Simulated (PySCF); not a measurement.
# Geometry relaxation of AlH$_{3}$Cl

- system: AlH$_{3}$Cl, multiplicity 2, SMILES [AlH3-][Cl+]
- method: PBE0-D3(BJ)/ma-def2-SVP geometry optimisation, gas phase (PySCF 2.14.0)

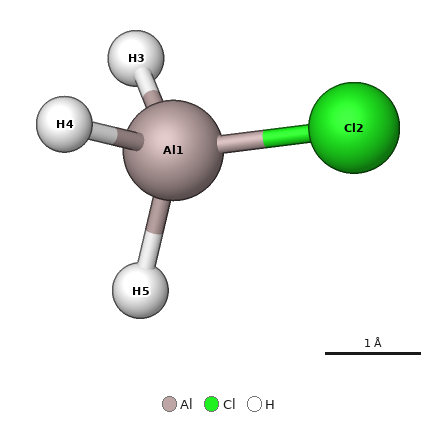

**Figure 1.** The structure as given in the input (ball-and-stick view, seen at a tilt; atoms are numbered from 1 in the order of the input). Sticks mark near contacts. Bond lengths as drawn: Al–Cl 2.03 Å and Al–H 1.60 to 1.61 Å.

**Results in brief**

| quantity | value |
| --- | --- |
| outcome | converged |
| total energy | −703.912054 hartree |
| ⟨S²⟩ | 0.753 |
| dipole moment | 1.83 D |
| point group | Cs |
| hardware | 1 CPU thread, shared host |
| wall time | 18 s |
| peak memory | 0.44 GiB |

**The input**
```
{"job": {"xc": "PBE0", "basis": "ma-def2-SVP", "d3": "d3bj", "grid": 1, "kind": "geom"}, "charge": 0, "multiplicity": 2}
Al     0.000347     0.004162    -0.014272
Cl     2.020798    -0.133700     0.019313
H     -0.541253     1.464376    -0.401992
H     -0.743050    -0.319336     1.370886
H     -0.721029    -0.981675    -1.055447
```

The first line tells a small driver script what to run in PySCF; the rest is the geometry in Å.

Command:
```bash
OMP_NUM_THREADS=1 python <driver script> task.json out
```

**Log**
```
step   0  E = -703.87876082  max force = 0.037959
step   1  E = -703.89230843  max force = 0.028041
step   2  E = -703.89934944  max force = 0.007835
step   3  E = -703.90014156  max force = 0.006003
step   4  E = -703.90059197  max force = 0.002496
step   5  E = -703.90065399  max force = 0.001277
step   6  E = -703.90073011  max force = 0.002332
step   7  E = -703.90088398  max force = 0.006022
step   8  E = -703.90123871  max force = 0.007931
step   9  E = -703.89992922  max force = 0.012899
step  10  E = -703.90422015  max force = 0.011457
step  11  E = -703.90829834  max force = 0.007981
step  12  E = -703.88773078  max force = 0.074211
step  13  E = -703.90975641  max force = 0.016761
step  14  E = -703.91176247  max force = 0.007176
step  15  E = -703.91199452  max force = 0.001593
step  16  E = -703.91204059  max force = 0.001263
step  17  E = -703.91205419  max force = 0.000250
optimisation converged
```

**Trajectory as extended XYZ (Å, eV, eV/Å), 18 frames, from step=0 to step=17**
```
5
Properties=species:S:1:pos:R:3:forces:R:3 step=0 energy=-19153.51667
Al    0.0003    0.0042   -0.0143   -1.2590   0.6057  -1.9117
Cl    2.0208   -0.1337    0.0193    1.9519  -0.2007   0.2276
H    -0.5413    1.4644   -0.4020   -0.0063   0.5746   0.5861
H    -0.7430   -0.3193    1.3709   -0.6022  -0.1908   0.8771
H    -0.7210   -0.9817   -1.0554   -0.0844  -0.7888   0.2209
5
Properties=species:S:1:pos:R:3:forces:R:3 step=1 energy=-19153.88532
Al   -0.0047    0.0296   -0.1041   -0.2716   0.4230  -1.4419
Cl    2.0749   -0.1369    0.0080    0.6120  -0.0962   0.1663
H    -0.5405    1.5490   -0.2993    0.0379   0.0138   0.3792
H    -0.7840   -0.3021    1.3231   -0.4116  -0.1280   0.5773
H    -0.7299   -1.1059   -1.0092    0.0334  -0.2125   0.3192
5
Properties=species:S:1:pos:R:3:forces:R:3 step=2 energy=-19154.07692
Al    0.0275    0.0817   -0.2960    0.0999   0.0663  -0.2811
Cl    2.1140   -0.1440    0.0069    0.0383   0.0078  -0.0581
H    -0.5860    1.5501   -0.1451    0.0546   0.0396  -0.0275
H    -0.7685   -0.2757    1.2268   -0.2444  -0.0955   0.4029
H    -0.7711   -1.1783   -0.8742    0.0516  -0.0182  -0.0362
5
Properties=species:S:1:pos:R:3:forces:R:3 step=3 energy=-19154.09847
Al    0.0204    0.0746   -0.2687    0.3087   0.0684  -0.1687
Cl    2.1143   -0.1504    0.0141    0.0067  -0.0222   0.0297
H    -0.4955    1.5755   -0.1708   -0.1111   0.0598   0.0247
H    -0.9252   -0.2762    1.2531   -0.0795  -0.0339   0.1213
H    -0.6993   -1.1893   -0.9090   -0.1249  -0.0721  -0.0069
5
Properties=species:S:1:pos:R:3:forces:R:3 step=4 energy=-19154.11073
Al    0.0388    0.0866   -0.3060    0.1284  -0.0008  -0.0369
Cl    2.1319   -0.1582    0.0134   -0.1273   0.0126  -0.0248
H    -0.5334    1.5693   -0.1769    0.0132  -0.0092  -0.0097
H    -0.8849   -0.2859    1.2898   -0.0272  -0.0249   0.0565
H    -0.7356   -1.1771   -0.9013    0.0129   0.0222   0.0150
5
Properties=species:S:1:pos:R:3:forces:R:3 step=5 energy=-19154.11242
Al    0.0426    0.0896   -0.3166    0.0184   0.0657   0.0187
Cl    2.1289   -0.1572    0.0016   -0.0342  -0.0128  -0.0186
H    -0.5232    1.5734   -0.1795    0.0142  -0.0226  -0.0277
H    -0.8811   -0.3010    1.3031   -0.0085  -0.0265   0.0278
H    -0.7500   -1.1702   -0.8896    0.0102  -0.0038  -0.0003
5
Properties=species:S:1:pos:R:3:forces:R:3 step=6 energy=-19154.11449
Al    0.0453    0.1004   -0.3226   -0.1199   0.0115   0.0113
Cl    2.1248   -0.1558   -0.0153    0.0682  -0.0300   0.0066
H    -0.5184    1.5782   -0.2233    0.0030   0.0558  -0.0228
H    -0.8665   -0.3239    1.3432    0.0218  -0.0385  -0.0331
H    -0.7671   -1.1645   -0.8632    0.0269   0.0012   0.0380
5
Properties=species:S:1:pos:R:3:forces:R:3 step=7 energy=-19154.11867
Al    0.0452    0.1262   -0.3372   -0.3097   0.0402   0.1190
Cl    2.1137   -0.1439   -0.0481    0.2386  -0.0920   0.0297
H    -0.4832    1.6075   -0.3435   -0.0344   0.1278  -0.0341
H    -0.8288   -0.4126    1.4089    0.0776  -0.0222  -0.1821
H    -0.8268   -1.1438   -0.7620    0.0279  -0.0537   0.0675
5
Properties=species:S:1:pos:R:3:forces:R:3 step=8 energy=-19154.12833
Al    0.0399    0.1513   -0.3349   -0.4078  -0.0141   0.2236
Cl    2.1042   -0.1298   -0.0794    0.3505  -0.1139   0.0416
H    -0.4654    1.6299   -0.4545   -0.0717   0.1499  -0.0415
H    -0.7996   -0.4796    1.4315    0.1119   0.0234  -0.3150
H    -0.8585   -1.1397   -0.6455    0.0171  -0.0453   0.0912
5
Properties=species:S:1:pos:R:3:forces:R:3 step=9 energy=-19154.09269
Al    0.0094    0.2844   -0.2571   -0.5057  -0.5746   0.3431
Cl    2.0558   -0.0880   -0.2092    0.6633  -0.1255   0.0890
H    -0.4366    1.6462   -0.8784   -0.2713   0.1529   0.1699
H    -0.6956   -0.7648    1.3877    0.2054   0.5729  -0.5714
H    -0.9122   -1.0480   -0.1268   -0.0916  -0.0258  -0.0305
5
Properties=species:S:1:pos:R:3:forces:R:3 step=10 energy=-19154.20946
Al    0.0018    0.2141   -0.2958   -0.1665  -0.0477   0.4964
Cl    2.0756   -0.1182   -0.1538    0.2816  -0.0473  -0.0015
H    -0.4823    1.6655   -0.6739   -0.1179  -0.0849   0.0127
H    -0.7058   -0.5823    1.3805    0.1310   0.2097  -0.5891
H    -0.8686   -1.1490   -0.3407   -0.1282  -0.0298   0.0815
5
Properties=species:S:1:pos:R:3:forces:R:3 step=11 energy=-19154.32043
Al   -0.0206    0.2163   -0.2401    0.2058   0.2396   0.4104
Cl    2.0678   -0.1190   -0.1745    0.1486  -0.0334  -0.0581
H    -0.5162    1.6705   -0.6069   -0.1463  -0.1842  -0.0691
H    -0.6898   -0.5223    1.2410   -0.0072  -0.0057  -0.3880
H    -0.8238   -1.2122   -0.3012   -0.2009  -0.0163   0.1049
5
Properties=species:S:1:pos:R:3:forces:R:3 step=12 energy=-19153.76076
Al   -0.0333    0.2788   -0.0630    2.5927   2.8604  -3.5418
Cl    2.0550   -0.1039   -0.3042   -0.1874   0.0569  -0.0053
H    -0.6546    1.6205   -0.5884   -0.1633  -0.0861  -0.0829
H    -0.5877   -0.4923    0.9310   -2.0702  -2.8153   3.8161
H    -0.7680   -1.2625   -0.0523   -0.1719  -0.0159  -0.1860
5
Properties=species:S:1:pos:R:3:forces:R:3 step=13 energy=-19154.36010
Al   -0.0126    0.2502   -0.1550    0.8619   0.6048  -0.4664
Cl    2.0863   -0.1149   -0.2233   -0.1256   0.0066  -0.0541
H    -0.5689    1.6507   -0.5979   -0.1519  -0.0959  -0.0720
H    -0.6616   -0.5427    1.0782   -0.4255  -0.4827   0.5913
H    -0.8261   -1.2096   -0.1836   -0.1589  -0.0328   0.0013
5
Properties=species:S:1:pos:R:3:forces:R:3 step=14 energy=-19154.41469
Al    0.0292    0.2761   -0.1629    0.3690  -0.2189   0.1499
Cl    2.1260   -0.1049   -0.2606   -0.2366   0.0484  -0.0139
H    -0.6072    1.6096   -0.6626   -0.1087   0.0832  -0.0160
H    -0.6638   -0.6081    1.1249    0.0074   0.1126  -0.1069
H    -0.8637   -1.1419   -0.1220   -0.0310  -0.0252  -0.0131
5
Properties=species:S:1:pos:R:3:forces:R:3 step=15 energy=-19154.42101
Al    0.0485    0.2805   -0.1400   -0.0570  -0.0059   0.0014
Cl    2.1199   -0.1090   -0.3119    0.0191   0.0281   0.0076
H    -0.6399    1.6072   -0.6362    0.0287  -0.0819   0.0368
H    -0.6784   -0.5887    1.1200    0.0477   0.0359  -0.0502
H    -0.8299   -1.1597   -0.1154   -0.0385   0.0238   0.0045
5
Properties=species:S:1:pos:R:3:forces:R:3 step=16 energy=-19154.42226
Al    0.0523    0.2713   -0.1477   -0.0650  -0.0083   0.0098
Cl    2.1265   -0.0853   -0.3221    0.0409  -0.0054  -0.0197
H    -0.6563    1.5857   -0.6258    0.0035   0.0140  -0.0101
H    -0.6399   -0.5917    1.1215   -0.0157  -0.0205   0.0107
H    -0.8618   -1.1507   -0.1098    0.0362   0.0201   0.0094
5
Properties=species:S:1:pos:R:3:forces:R:3 step=17 energy=-19154.42263
Al    0.0497    0.2749   -0.1444   -0.0042  -0.0121  -0.0043
Cl    2.1252   -0.0829   -0.3319    0.0024   0.0050  -0.0056
H    -0.6599    1.5868   -0.6272   -0.0057   0.0107  -0.0009
H    -0.6440   -0.5974    1.1190    0.0003  -0.0027   0.0128
H    -0.8503   -1.1520   -0.0993    0.0071  -0.0009  -0.0020
```

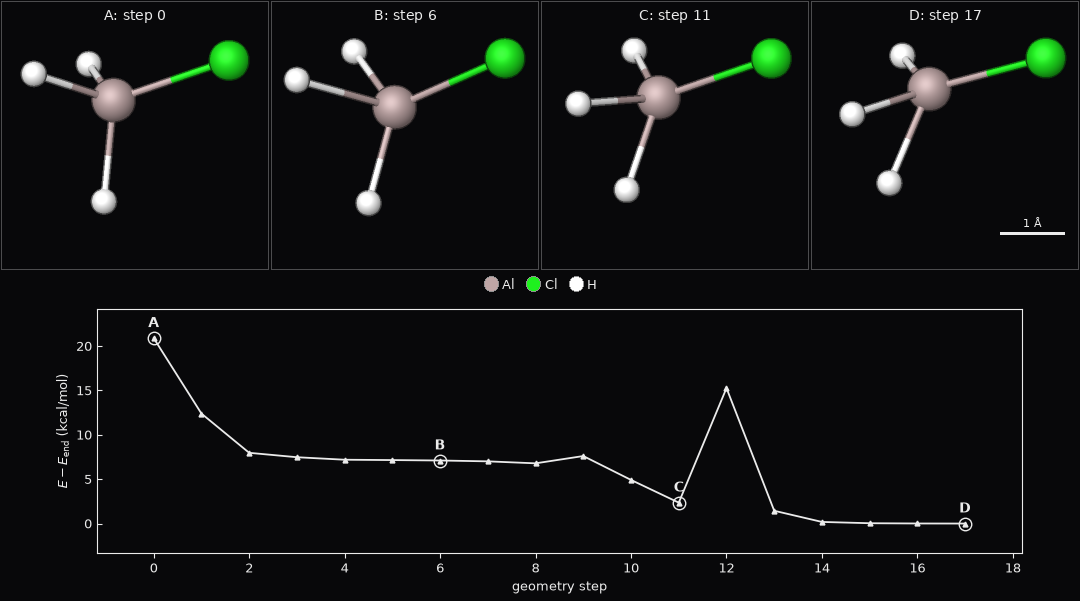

**Figure 2.** Frames of the relaxation (ball-and-stick view, seen at a tilt) above the curves, on which the letters mark them (steps are counted from 0).

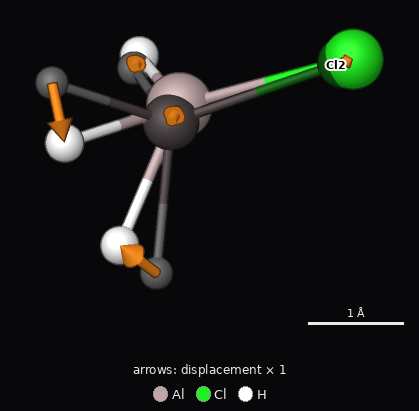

**Figure 3.** Start (faint) and end (solid) with the displacements as orange arrows, at true length (ball-and-stick view, seen at a tilt). The two geometries are laid on each other by the best rigid fit. The energy falls by 20.9 kcal/mol in 17 geometry steps. The largest force component goes from 2 to 0.013 eV/Å. The largest moves after the best rigid fit, 0.65 Å, are those of H4 and H5. Largest moves by element: H 0.65 Å, Al 0.30 Å, Cl 0.12 Å. Among the contacts that change: Al1–Cl2 2.025 → 2.114 Å, Al1–H5 1.605 → 1.688 Å, Al1–H4 1.605 → 1.685 Å, Al1–H3 1.605 → 1.568 Å. Among the angles that change: H4–Al1–H5 103.2° → 47.4°, H3–Al1–H4 103.6° → 118.5°, H3–Al1–H5 104.5° → 118.3°. (Atoms are counted from 1 in the order of the input.)

Hardware: one thread of Intel Xeon Platinum 8581C. The machine was shared with other jobs.
